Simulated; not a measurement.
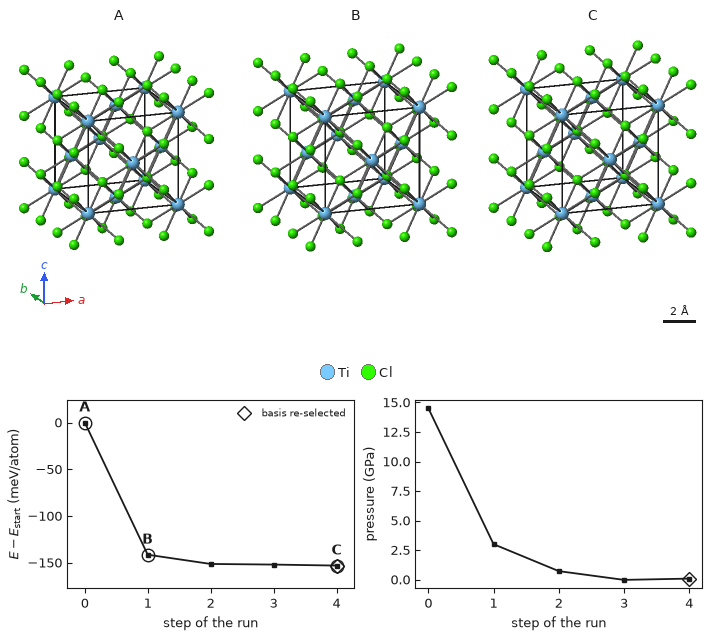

Frames of a relaxation of solid TiCl$_{2}$ (built on the fluorite type) (coarse preliminary run), marked on the history of the run. The picture is a ball-and-stick view of the conventional cell (4 times the calculation's cell), seen slightly off an axis. Lengths and directions refer to the drawn axes.

Computed with DFT PBE+U, scalar-relativistic, plane waves, PAW.

The input:
```yaml
crystal:
  lattice:
    - [0.0, 3.0142302854, 3.0142302854]
    - [3.0142302854, 0.0, 3.0142302854]
    - [3.0142302854, 3.0142302854, 0.0]
  atoms:
    - { symbol: Ti, position: [0.0, 0.0, 0.0], spin: 1.75 }
    - { symbol: Cl, position: [0.25, 0.25, 0.25] }
    - { symbol: Cl, position: [0.75, 0.75, 0.75] }
basis:
  ecutwfc: 420
kpoints:
  mp_grid: { grid: [6, 6, 6] }
hamiltonian:
  xc: pbe
  hubbard: { sites: [{ species: Ti, l: d, u_eff: 4.0 }] }
scf:
  occupations: { method: gaussian, width: 0.1 }
output:
  forces: true
  stress: true
  eigenvalues: true
  populations: true
magnetization:
  spin_polarized: true
relax:
  adjacent_minimum: "off"
  f_tol: 0.05
  max_steps: 80
  cell: { stress_tol: 0.5 }
```

Command:
```bash
dft run input.yaml --threads 1 --pin off --max-ram 2560MiB --backend cpu --events-out ev --progress --plain --runs-dir out
```

Describe the path.

Answer. The atoms keep their places relative to the cell (all moves are under 0.005 Å). The volume changes by +21.9 %, with a = b = c 6.028 → 6.441 Å (+6.8 %). Among the contacts that change: Ti1–Cl2 2.610 → 2.789 Å. The space group stays Fm-3m (No. 225). The energy falls by 153 meV per atom in 3 accepted moves (4 points after the start). All forces vanish by symmetry, so only the cell relaxes. The pressure goes from 14.51 to 0.08 GPa. The SCF was repeated once at an unchanged geometry on a basis and grid sized afresh for the cell, which shifted the energy by 1.1 meV per atom at most. From step 0 to 1: volume +15.3 %, energy −141 meV per atom. From step 1 to 4: volume +5.7 %, energy −11.6 meV per atom.

Time and hardware: the PBE+U cell relaxation behind this (3 atoms in its input) took 44 s of wall time on one thread of AMD EPYC (Zen 3), with a peak memory of 0.4 GiB. The host was shared with other jobs. The program was a development build.
